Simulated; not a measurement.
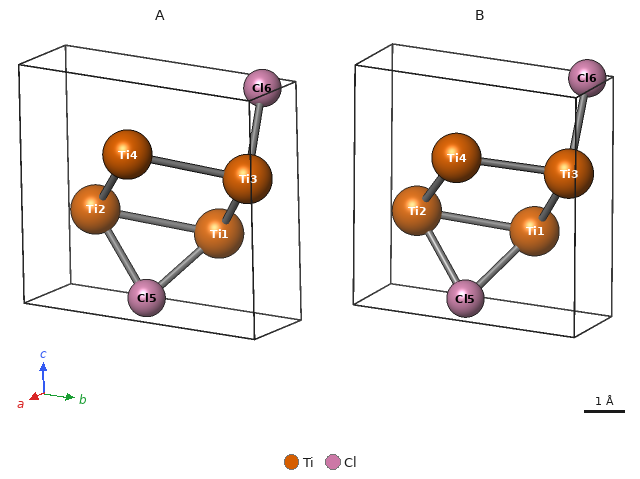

Two geometries of crystalline Ti$_{2}$Cl (a generated structure, set up in P1) (coarse preliminary run), drawn at one scale. One is the start of a relaxation, the other its converged end. A ball-and-stick model of the cell of the calculation, seen slightly off an axis.

All numbers below come from DFT PBE, scalar-relativistic, plane waves, PAW. (plane-wave cutoff 420 eV; k-point mesh 6 × 4 × 4; occupations gaussian; smearing width 0.1 eV; no spin polarisation; cell and atoms relaxed; force threshold 0.04 eV/Å; at most 70 steps)

Q: Which geometry has the lower energy?

A: Structure A is the relaxed one. Over 5 accepted moves (6 points after the start) the energy falls by 24.3 meV per atom. The largest force component goes from 0.32 to 0.022 eV/Å. The pressure goes from 0.16 to −0.01 GPa. The SCF was repeated once at an unchanged geometry on a basis and grid sized afresh for the cell, which shifted the energy by 0.3 meV per atom at most. Ti4 moves most relative to the cell: 0.24 Å roughly along [3 0 1]. Largest moves by element: Ti 0.24 Å, Cl 0.21 Å. The volume changes by −0.7 %, with a 3.046 → 3.050 Å (+0.1 %), b 5.762 → 5.939 Å (+3.1 %), c 6.139 → 6.109 Å (−0.5 %), α 95.9° → 98.9°, β 91.3° → 90.2°, γ 95.0° → 104.1°. Near-neighbour distances that change, for instance: Ti4–Cl6 3.207 → 2.791 Å, Ti4–Cl5 2.982 → 2.674 Å, Ti1–Ti2 3.545 → 3.249 Å, Ti3–Ti4 3.434 → 3.163 Å. Bond angles that change, for instance: Ti2–Cl5–Ti4 122.1° → 136.3°, Ti3–Cl6–Ti4 58.2° → 71.4°, Ti2–Cl6–Ti3 137.6° → 126.9°. The space group stays P1 (No. 1).

Run time: the PBE cell relaxation behind this (6 atoms in its input) took 4.3 min on one thread of Intel Xeon at 2.5 GHz (Skylake/Cascade Lake), with a peak memory of 0.47 GiB. Launch command: `dft run input.yaml --threads 1 --pin off --max-ram 2560MiB --backend cpu --events-out ev --progress --plain --runs-dir out`. The host was shared, and the program was a development build.
